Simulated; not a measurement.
**Single-point calculation, with input and output: GaAsCl (part 1 of 2)**

- system: GaAsCl (slab, 3 atoms in the cell)
- method: DFT PBE+D3(BJ), scalar-relativistic, plane waves, PAW, PAW set soft_1, spin-polarised

Figures and captions count atoms from 1; the log counts them from 0 in places.

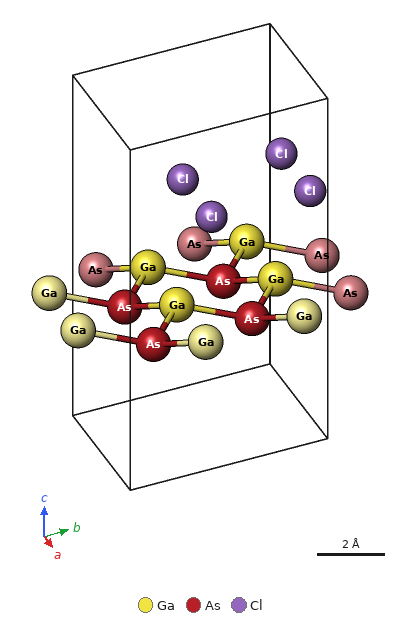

The structure (ball-and-stick view of the 2 × 2 repeat of the cell, with the vacuum cut short, seen slightly off an axis; neighbours outside the cell are drawn fainter).

The input:
```yaml
crystal:
  lattice:
    - [4.0241507618, 0.0, 0.0]
    - [-2.0120753809, 3.4850167884, 0.0]
    - [0.0, 0.0, 17.6876031795]
  atoms:
    - { symbol: Ga, position: [0.3333333333, 0.6666666667, 0.259368278] }
    - { symbol: As, position: [0.6666666667, 0.3333333333, 0.2261470907] }
    - { symbol: Cl, position: [0.7777777778, 0.8888888889, 0.4346322733], spin: 1.0 }
basis:
  ecutwfc: 420
kpoints:
  mp_grid: { grid: [9, 9, 1] }
hamiltonian:
  xc: pbe
  pseudopotentials: { kind: paw, paw: { folder: soft_1 } }
  dispersion: d3bj
scf:
  occupations: { method: gaussian, width: 0.05 }
output:
  forces: true
  eigenvalues: true
  populations: true
  write_density: true
  write_potential: true
  elf: true
  volumetric_format: npy
magnetization:
  spin_polarized: true
efield:
  axis: 3
  dipole_correction: true
  ramp_width: 0.04
```

Hardware: 1 thread of AMD EPYC (Zen 5), 32 GiB of memory available, shared host.

Command:
```bash
dft run input.yaml --threads 1 --pin off --max-ram 3072MiB --backend cpu --events-out ev --progress --plain --runs-dir out
```

The program's output:
```
Engine: dft, x86_64-unknown-linux-gnu
Pseudopotentials: kind: paw
Pseudopotential: Ga, paw, valence charge 13, recommended cutoff 420 eV (normal), [file]
Pseudopotential: As, paw, valence charge 15, recommended cutoff 420 eV (normal), [file]
Pseudopotential: Cl, paw, valence charge 7, recommended cutoff 420 eV (normal), [file]
Functional definition: PBE
  parameter kappa = 0.804
  parameter beta = 0.06672455060314922
  exchange = pbe_x(kappa = kappa, mu = beta*pi^2/3)
  correlation = pbe_c(beta = beta)
Crystal: 3 atoms, lattice volume = 248.055 Å³
Basis set: ecut = 420 eV, 4895 PW (Γ), exchange–correlation on 54×54×240 points (8 copies of the dense FFT grid, shifted against one another)
Bands: 22, of which v1, the nominal top of the filled ones, is band 18 counted from 1 (17 counted from 0)
Symmetry: 2 space group operations
k-points: 25 of 81 (time reversal used)
Non-local potential: Ga, projectors of the file, l = 0: 2, l = 1: 2, l = 2: 3, l = 3: 1
Non-local potential: As, projectors of the file, l = 0: 2, l = 1: 2, l = 2: 3, l = 3: 1
Non-local potential: Cl, projectors of the file, l = 0: 2, l = 1: 2, l = 2: 1
PAW form: soft (Blöchl's): semilocal exchange-correlation on the pseudo side does not see the compensation charge
PAW one-centre angular grid: Ga, 590 points (default); XC on 64 Gauss nodes
PAW one-centre angular grid: As, 590 points (default); XC on 64 Gauss nodes
PAW one-centre angular grid: Cl, 110 points (default); XC on 64 Gauss nodes
Starting moments: Σ|m| = 1 μB on 1 of 3 sites
Initial wavefunctions: pseudopotential atomic-orbital guess
Functional: x = pbe(κ = 0.804, μ = 0.2195149727645171), c = pbe(β = 0.06672455060314922)
SCF iter   1: F=—  HF=-9719.085258 eV  |F-HF|=—  |Δ(HF+E_count)|=         —  Δρ=2.10e-2 (↑7.98e-3 ↓2.10e-2)  dr2=9.41e0  dr2_m=2.33e-1  M=0.120 μB ∫|m|=0.193 μB  β_m=0.30  ethr=3.10e-3  p=0.000 e·Å  D=5.10e-6 V/Å  ΔV_dip=-0.00 eV  dr2_dipole=3.13e0  V_vac-E_F(+/−)=7.05/7.05 eV  ⟨swp⟩=7.4  Hψ=6077  notcnv=0
efield: sawtooth ramp at fractional position 0.8104 (placed from the atoms, in the widest stretch of the axis that holds none; the zero of the levels goes with the place), width 0.0400; the density the first Hamiltonian is built on has a dipole p = 0.000 e·Å; the dipole correction subtracts the counter field D = 5.10e-6 V/Å, which shifts the + side's vacuum level by -0.00 eV against the − side's; the planar-averaged density in the ramp window peaks in size at 2.8e-6 e/Å³
preconditioner: auto → LDOS  [metal: Δε(μ)=0.013 eV  Ē_g=12.788 eV  σ=0.050 eV  W_gap=0.15  n_scr=40 (ndim 8)  ℏωp=11.8 eV  f_vac=0.597  D(μ)=5.59/eV (n_scr^D=40)]
spin=Collinear: LDOS preconditioning applied to the charge; magnetization (m = ρ↑ − ρ↓) channel mixes plain (no charge-response kernel on spin).
SCF iter   2: F=—  HF=-9718.434992 eV  |F-HF|=—  |Δ(HF+E_count)|=   6.50e-1  Δρ=1.41e-2 (↑5.66e-3 ↓1.41e-2)  dr2=5.65e0  dr2_m=8.34e-2  M=0.275 μB ∫|m|=0.305 μB  β_m=0.30  ethr=3.10e-3  p=-0.080 e·Å  D=-5.82e-2 V/Å  ΔV_dip=1.03 eV  dr2_dipole=1.96e0  V_vac-E_F(+/−)=7.83/6.80 eV  ⟨swp⟩=2.5  Hψ=1742  notcnv=0  defer=10  κ⁻¹=1.0e0(r=1)
SCF iter   3: F=—  HF=-9719.211282 eV  |F-HF|=—  |Δ(HF+E_count)|=   7.76e-1  Δρ=1.78e-2 (↑7.85e-3 ↓1.78e-2)  dr2=6.78e0  dr2_m=7.72e-2  M=0.928 μB ∫|m|=0.988 μB  β_m=1.00  ethr=3.10e-3  p=-0.355 e·Å  D=-2.59e-1 V/Å  ΔV_dip=4.58 eV  dr2_dipole=1.87e0  V_vac-E_F(+/−)=8.18/3.60 eV  ⟨swp⟩=4.3  Hψ=2251  notcnv=0  defer=8  κ⁻¹=1.1e-3(r=2)
SCF iter   4: F=—  HF=-9718.534436 eV  |F-HF|=—  |Δ(HF+E_count)|=   6.77e-1  Δρ=9.35e-3 (↑6.65e-3 ↓9.35e-3)  dr2=2.44e0  dr2_m=5.87e-3  M=1.000 μB ∫|m|=1.042 μB  β_m=1.00  ethr=3.10e-3  p=-0.244 e·Å  D=-1.78e-1 V/Å  ΔV_dip=3.15 eV  dr2_dipole=6.30e-1  V_vac-E_F(+/−)=8.01/4.86 eV  ⟨swp⟩=2.6  Hψ=1934  notcnv=0  defer=9  κ⁻¹=2.6e-4(r=3)
SCF iter   5: F=—  HF=-9718.495605 eV  |F-HF|=—  |Δ(HF+E_count)|=   3.88e-2  Δρ=7.53e-3 (↑7.16e-3 ↓7.53e-3)  dr2=2.26e0  dr2_m=1.51e-4  M=1.000 μB ∫|m|=1.042 μB  β_m=1.00  ethr=3.10e-3  p=-0.248 e·Å  D=-1.81e-1 V/Å  ΔV_dip=3.20 eV  dr2_dipole=6.08e-1  V_vac-E_F(+/−)=8.00/4.80 eV  ⟨swp⟩=1.0  Hψ=1500  notcnv=0  defer=9  κ⁻¹=1.5e-4(r=4)
SCF iter   6: F=—  HF=-9718.138684 eV  |F-HF|=—  |Δ(HF+E_count)|=   3.57e-1  Δρ=4.09e-3 (↑3.77e-3 ↓4.09e-3)  dr2=2.87e-2  dr2_m=2.92e-2  M=0.767 μB ∫|m|=0.787 μB  β_m=0.30  ethr=3.10e-3  p=-0.189 e·Å  D=-1.38e-1 V/Å  ΔV_dip=2.44 eV  dr2_dipole=2.99e-3  V_vac-E_F(+/−)=8.08/5.64 eV  ⟨swp⟩=2.2  Hψ=1337  notcnv=0  defer=9  κ⁻¹=1.8e-5(r=5)
SCF iter   7: F=—  HF=-9718.154170 eV  |F-HF|=—  |Δ(HF+E_count)|=   1.55e-2  Δρ=2.72e-3 (↑2.72e-3 ↓2.32e-3)  dr2=8.89e-3  dr2_m=1.25e-2  M=0.820 μB ∫|m|=0.834 μB  β_m=1.00  ethr=8.21e-5  p=-0.194 e·Å  D=-1.42e-1 V/Å  ΔV_dip=2.51 eV  dr2_dipole=1.85e-4  V_vac-E_F(+/−)=8.12/5.61 eV  ⟨swp⟩=2.3  Hψ=2015  notcnv=0  defer=2  κ⁻¹=1.6e-5(r=6)
SCF iter   8: F=—  HF=-9718.173903 eV  |F-HF|=—  |Δ(HF+E_count)|=   1.97e-2  Δρ=1.97e-3 (↑7.11e-4 ↓1.97e-3)  dr2=4.23e-2  dr2_m=3.74e-3  M=0.805 μB ∫|m|=0.817 μB  β_m=0.30  ethr=2.54e-5  p=-0.197 e·Å  D=-1.44e-1 V/Å  ΔV_dip=2.54 eV  dr2_dipole=1.54e-2  V_vac-E_F(+/−)=8.19/5.65 eV  ⟨swp⟩=2.0  Hψ=1698  notcnv=0  defer=2  κ⁻¹=8.9e-6(r=7)
SCF iter   9: F=—  HF=-9718.174918 eV  |F-HF|=—  |Δ(HF+E_count)|=   1.02e-3  Δρ=1.45e-3 (↑3.91e-4 ↓1.45e-3)  dr2=1.76e-2  dr2_m=1.76e-3  M=0.839 μB ∫|m|=0.851 μB  β_m=1.00  ethr=2.54e-5  p=-0.203 e·Å  D=-1.48e-1 V/Å  ΔV_dip=2.62 eV  dr2_dipole=6.01e-3  V_vac-E_F(+/−)=8.22/5.60 eV  ⟨swp⟩=1.6  Hψ=1136  notcnv=0  defer=2  κ⁻¹=4.2e-6(r=8)
SCF iter  10: F=—  HF=-9718.180982 eV  |F-HF|=—  |Δ(HF+E_count)|=   6.06e-3  Δρ=2.14e-3 (↑1.09e-3 ↓2.14e-3)  dr2=8.63e-2  dr2_m=3.84e-3  M=0.984 μB ∫|m|=1.001 μB  β_m=1.00  ethr=2.54e-5  p=-0.216 e·Å  D=-1.58e-1 V/Å  ΔV_dip=2.79 eV  dr2_dipole=2.66e-2  V_vac-E_F(+/−)=8.28/5.49 eV  ⟨swp⟩=2.0  Hψ=1553  notcnv=0  defer=2  κ⁻¹=1.3e-6(r=8)
SCF iter  11: F=—  HF=-9718.183738 eV  |F-HF|=—  |Δ(HF+E_count)|=   2.76e-3  Δρ=1.43e-3 (↑1.14e-3 ↓1.43e-3)  dr2=1.06e-1  dr2_m=2.28e-4  M=0.999 μB ∫|m|=1.025 μB  β_m=1.00  ethr=2.54e-5  p=-0.214 e·Å  D=-1.56e-1 V/Å  ΔV_dip=2.76 eV  dr2_dipole=3.25e-2  V_vac-E_F(+/−)=8.23/5.47 eV  ⟨swp⟩=1.0  Hψ=1435  notcnv=0  defer=2  κ⁻¹=7.4e-6(r=8)
SCF iter  12: F=—  HF=-9718.186195 eV  |F-HF|=—  |Δ(HF+E_count)|=   2.46e-3  Δρ=1.70e-3 (↑1.28e-3 ↓1.70e-3)  dr2=1.46e-1  dr2_m=1.69e-4  M=1.000 μB ∫|m|=1.031 μB  β_m=1.20  ethr=2.54e-5  p=-0.216 e·Å  D=-1.58e-1 V/Å  ΔV_dip=2.79 eV  dr2_dipole=4.53e-2  V_vac-E_F(+/−)=8.22/5.43 eV  ⟨swp⟩=1.0  Hψ=1114  notcnv=0  defer=2
Mixer restart at iter 12: flushing history
spin-set hold released at iteration 12 (site moments contracting): the magnetisation degrees of freedom join the quasi-Newton model from the next iteration; the mixer history was flushed
SCF iter  13: F=—  HF=-9718.182524 eV  |F-HF|=—  |Δ(HF+E_count)|=   3.67e-3  Δρ=1.39e-3 (↑1.39e-3 ↓1.15e-3)  dr2=1.05e-1  dr2_m=1.12e-4  M=1.000 μB ∫|m|=1.030 μB  β_m=0.54  ethr=2.54e-5  p=-0.214 e·Å  D=-1.56e-1 V/Å  ΔV_dip=2.76 eV  dr2_dipole=3.24e-2  V_vac-E_F(+/−)=8.21/5.45 eV  ⟨swp⟩=1.2  Hψ=1114  notcnv=0  defer=2
density mixer auto → msr1: a metal under ldos (density of states about μ 1.25 of a free-electron gas's, 40 screened modes)
SCF iter  14: F=—  HF=-9718.177689 eV  |F-HF|=—  |Δ(HF+E_count)|=   4.84e-3  Δρ=2.04e-3 (↑9.28e-4 ↓2.04e-3)  dr2=1.98e-2  dr2_m=4.93e-3  M=0.972 μB ∫|m|=0.994 μB  β_m=0.82  ethr=2.54e-5  p=-0.204 e·Å  D=-1.49e-1 V/Å  ΔV_dip=2.63 eV  dr2_dipole=6.18e-3  V_vac-E_F(+/−)=8.18/5.55 eV  ⟨swp⟩=2.0  Hψ=1437  notcnv=0  defer=1
SCF iter  15: F=—  HF=-9718.180454 eV  |F-HF|=—  |Δ(HF+E_count)|=   2.77e-3  Δρ=7.68e-4 (↑4.61e-4 ↓7.68e-4)  dr2=9.44e-4  dr2_m=6.83e-4  M=0.992 μB ∫|m|=1.016 μB  β_m=0.75  ethr=2.54e-5  p=-0.209 e·Å  D=-1.53e-1 V/Å  ΔV_dip=2.70 eV  dr2_dipole=1.33e-4  V_vac-E_F(+/−)=8.22/5.52 eV  ⟨swp⟩=1.6  Hψ=1497  notcnv=0  defer=1
SCF iter  16: F=—  HF=-9718.181297 eV  |F-HF|=—  |Δ(HF+E_count)|=   8.43e-4  Δρ=2.13e-4 (↑2.13e-4 ↓2.09e-4)  dr2=2.62e-4  dr2_m=7.55e-5  M=0.999 μB ∫|m|=1.026 μB  β_m=0.88  ethr=2.70e-6  p=-0.212 e·Å  D=-1.55e-1 V/Å  ΔV_dip=2.74 eV  dr2_dipole=5.84e-5  V_vac-E_F(+/−)=8.24/5.50 eV  ⟨swp⟩=2.0  Hψ=1603  notcnv=0  defer=1
SCF iter  17: F=—  HF=-9718.181566 eV  |F-HF|=—  |Δ(HF+E_count)|=   2.68e-4  Δρ=1.81e-4 (↑6.60e-5 ↓1.81e-4)  dr2=2.48e-4  dr2_m=2.57e-5  M=1.000 μB ∫|m|=1.030 μB  β_m=0.73  ethr=7.48e-7  p=-0.213 e·Å  D=-1.55e-1 V/Å  ΔV_dip=2.74 eV  dr2_dipole=8.06e-5  V_vac-E_F(+/−)=8.23/5.49 eV  ⟨swp⟩=2.0  Hψ=1823  notcnv=0  defer=1
SCF iter  18: F=—  HF=-9718.181570 eV  |F-HF|=—  |Δ(HF+E_count)|=   4.95e-6  Δρ=1.55e-4 (↑2.35e-5 ↓1.55e-4)  dr2=2.96e-4  dr2_m=1.49e-5  M=1.000 μB ∫|m|=1.031 μB  β_m=0.67  ethr=7.09e-7  p=-0.213 e·Å  D=-1.55e-1 V/Å  ΔV_dip=2.75 eV  dr2_dipole=9.60e-5  V_vac-E_F(+/−)=8.23/5.49 eV  ⟨swp⟩=2.0  Hψ=1817  notcnv=0  defer=1
SCF iter  19: F=—  HF=-9718.181558 eV  |F-HF|=—  |Δ(HF+E_count)|=   1.21e-5  Δρ=5.51e-5 (↑1.59e-5 ↓5.51e-5)  dr2=5.70e-5  dr2_m=1.75e-6  M=1.000 μB ∫|m|=1.032 μB  β_m=0.70  ethr=7.09e-7  p=-0.213 e·Å  D=-1.56e-1 V/Å  ΔV_dip=2.75 eV  dr2_dipole=1.88e-5  V_vac-E_F(+/−)=8.23/5.48 eV  ⟨swp⟩=1.0  Hψ=1096  notcnv=0  defer=1
SCF iter  20: F=—  HF=-9718.181567 eV  |F-HF|=—  |Δ(HF+E_count)|=   8.78e-6  Δρ=1.48e-5 (↑5.16e-6 ↓1.48e-5)  dr2=2.14e-6  dr2_m=1.85e-7  M=1.000 μB ∫|m|=1.032 μB  β_m=0.83  ethr=1.63e-7  p=-0.214 e·Å  D=-1.56e-1 V/Å  ΔV_dip=2.76 eV  dr2_dipole=7.47e-7  V_vac-E_F(+/−)=8.23/5.48 eV  ⟨swp⟩=1.0  Hψ=1105  notcnv=0  defer=1
SCF iter  21: F=—  HF=-9718.181567 eV  |F-HF|=—  |Δ(HF+E_count)|=   1.17e-7  Δρ=9.10e-6 (↑4.24e-6 ↓9.10e-6)  dr2=2.73e-7  dr2_m=7.67e-8  M=1.000 μB ∫|m|=1.032 μB  β_m=0.70  ethr=6.11e-9  p=-0.214 e·Å  D=-1.56e-1 V/Å  ΔV_dip=2.76 eV  dr2_dipole=6.05e-8  V_vac-E_F(+/−)=8.24/5.48 eV  ⟨swp⟩=2.6  Hψ=1994  notcnv=0  defer=1
SCF iter  22: F=—  HF=-9718.181567 eV  |F-HF|=—  |Δ(HF+E_count)|=   4.41e-8  Δρ=2.00e-6 (↑1.13e-6 ↓2.00e-6)  dr2=2.81e-8  dr2_m=4.15e-9  M=1.000 μB ∫|m|=1.032 μB  β_m=0.85  ethr=2.86e-10  p=-0.214 e·Å  D=-1.56e-1 V/Å  ΔV_dip=2.76 eV  dr2_dipole=6.58e-9  V_vac-E_F(+/−)=8.24/5.48 eV  ⟨swp⟩=8.4  Hψ=8304  notcnv=0
SCF iter  23: F=—  HF=-9718.181567 eV  |F-HF|=—  |Δ(HF+E_count)|=   1.15e-8  Δρ=1.22e-6 (↑4.93e-7 ↓1.22e-6)  dr2=3.41e-9  dr2_m=1.22e-9  M=1.000 μB ∫|m|=1.032 μB  β_m=0.81  ethr=8.02e-11  p=-0.214 e·Å  D=-1.56e-1 V/Å  ΔV_dip=2.76 eV  dr2_dipole=1.47e-10  V_vac-E_F(+/−)=8.24/5.48 eV  ⟨swp⟩=9.0  Hψ=7034  notcnv=0
SCF iter  24: F=-9718.181567 eV  HF=-9718.181567 eV  |F-HF|=3.64e-12  |Δ(HF+E_count)|=   2.04e-9  Δρ=5.31e-7 (↑2.30e-7 ↓5.31e-7)  dr2=1.00e-9  dr2_m=1.83e-10  M=1.000 μB ∫|m|=1.032 μB  ethr=9.76e-12  p=-0.214 e·Å  D=-1.56e-1 V/Å  ΔV_dip=2.76 eV  dr2_dipole=2.23e-10  V_vac-E_F(+/−)=8.24/5.48 eV  ⟨swp⟩=8.5  Hψ=6778  notcnv=0
SCF 1 converged in 24 iterations: F = -9718.181567 eV  dr2 = 1.00e-9
  greatest PAW one-centre occupation: 0.999 electrons in one spin orbital (limit 2), on the As atom at site 1 (counted from 0), in its partial waves of l = 2
```

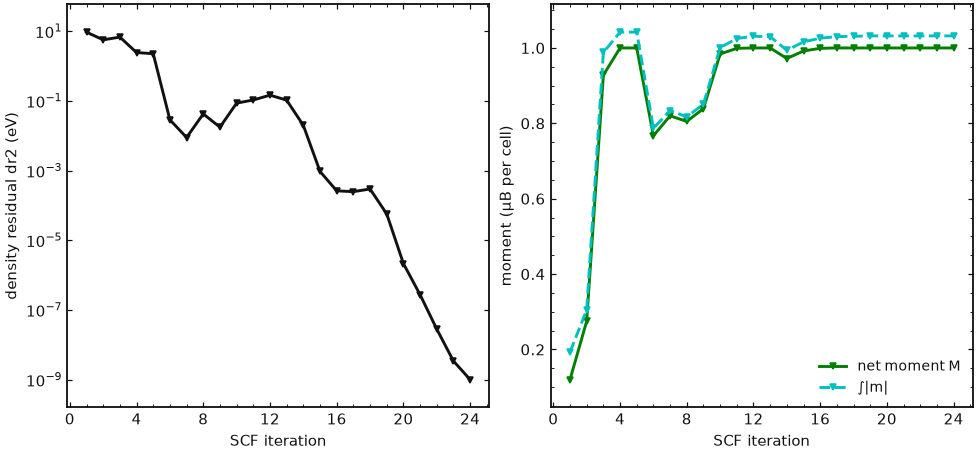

Convergence of the self-consistent field: density residual dr2 and magnetic moment against the SCF iteration. The residual falls unevenly and jumps up by a factor of two or more 2 times on the way down. The net moment goes from 0.1 to 1.0 μB per cell.

Cost: the PBE+D3(BJ) single point behind this (3 atoms in its input) needed 16 s of wall time on one thread of AMD EPYC 9R45 (Zen 5). The machine was shared with other jobs. The program was a development build.
